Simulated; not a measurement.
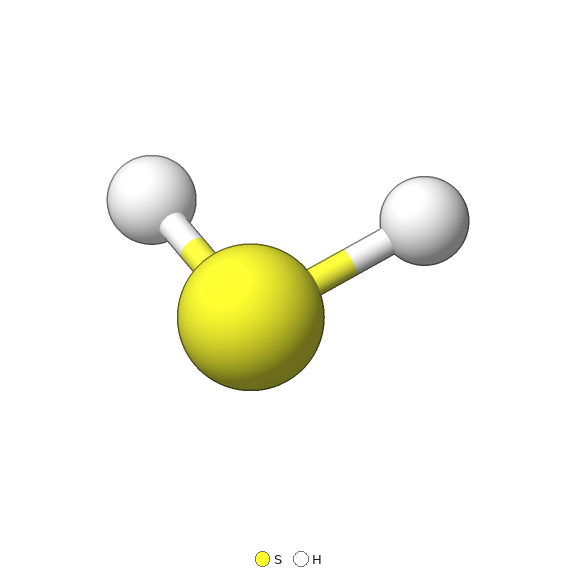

Every bond is drawn as one stick, whatever its order.

The geometry was computed by an optimisation with PBE0-D4/def2-TZVP.

Description:

It has 3 atoms: 2 hydrogen and 1 sulfur (H2S). The point group is C2v. Coordination: 1 S bent.

More results for the same structure follow; atom numbers are the same in all pictures, views and colours differ.

**Shape**

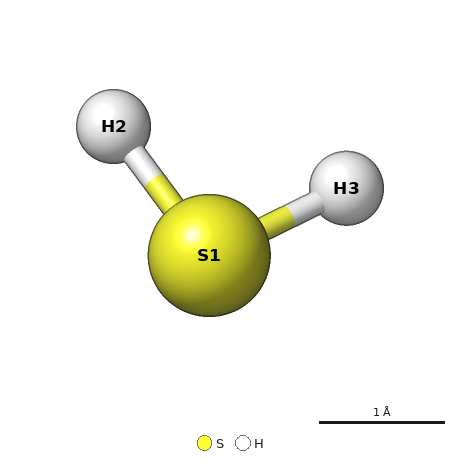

Which atoms are bonded, and how long are the bonds?

```
 bond  length (Å)
S1–H2       1.341
S1–H3       1.341
```

**Vibrations**

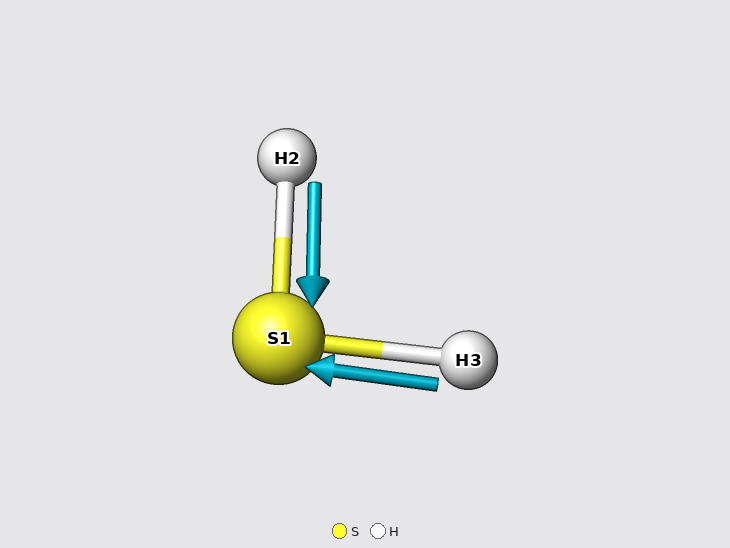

The arrows show one normal mode. Harmonic vibrations computed with RKS PBE0-D4/def2-TZVP at a stationary point of the same level.

Describe the motion.

Mostly in-phase stretching of 2 S–H bonds.

At what wavenumber does it lie?

2724 cm⁻¹; it is mode 2 of 3 counted from the lowest.

**Dipole moment**

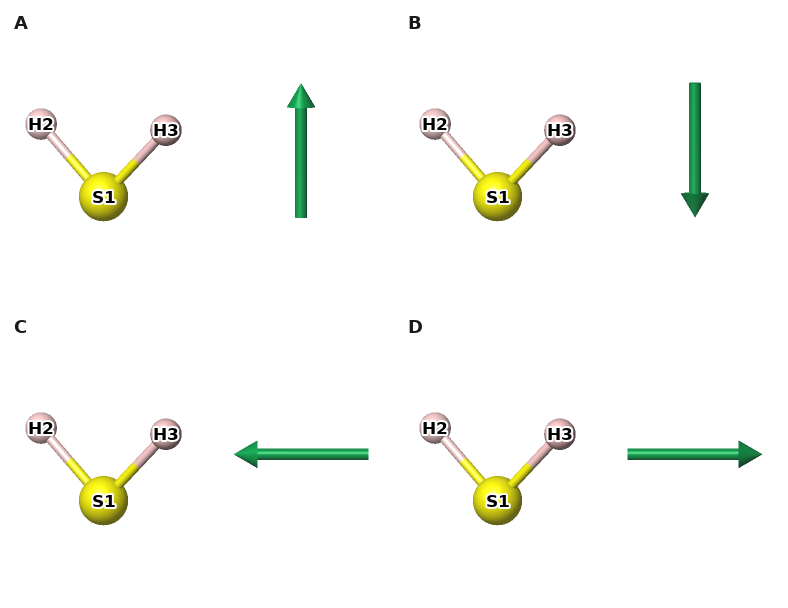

The same molecule four times, each with an arrow. Level of theory: RKS PBE0-D4/def2-TZVP.

Which arrow points along the dipole moment, from the negative to the positive end?

A. The dipole moment is 1.16 D; it points from the side of S1 to the side of H2, H3 (the outermost atoms at the two ends).

**Charges**

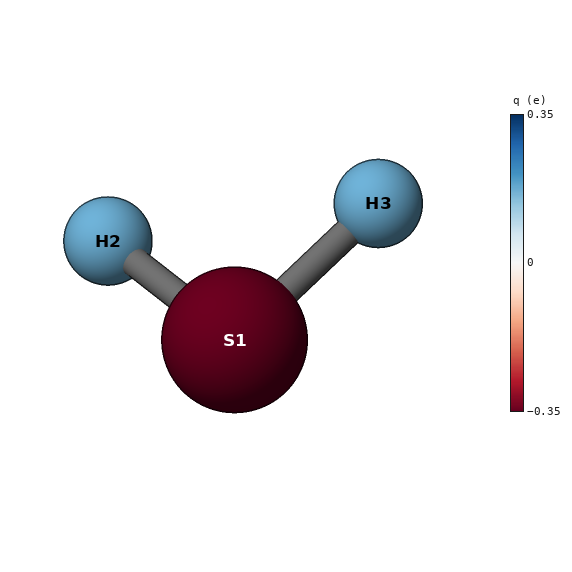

Atoms are coloured by their Mulliken charges. Level of theory: RKS PBE0-D4/def2-TZVP.

Give the Mulliken charges atom by atom.

| atom | value (e) |
| --- | --- |
| S1 | −0.35 |
| H2 | 0.17 |
| H3 | 0.17 |

Mulliken values depend strongly on the basis set and can even reverse the polarity of a bond.

Wall time of the runs with 3 atoms in the input: PBE0-D4/def2-TZVP relaxation, 1.3 s; PBE0-D4/def2-TZVP vibrational analysis, 2.3 s. They ran on 8 threads of virtual AMD Turin. Launch command: `dft run in.yaml --threads 8 --pin off --events-out ev --progress --plain --max-ram 19148MiB`. This isn't a like-for-like benchmark. The hosts were shared with other jobs. The program was a development build.
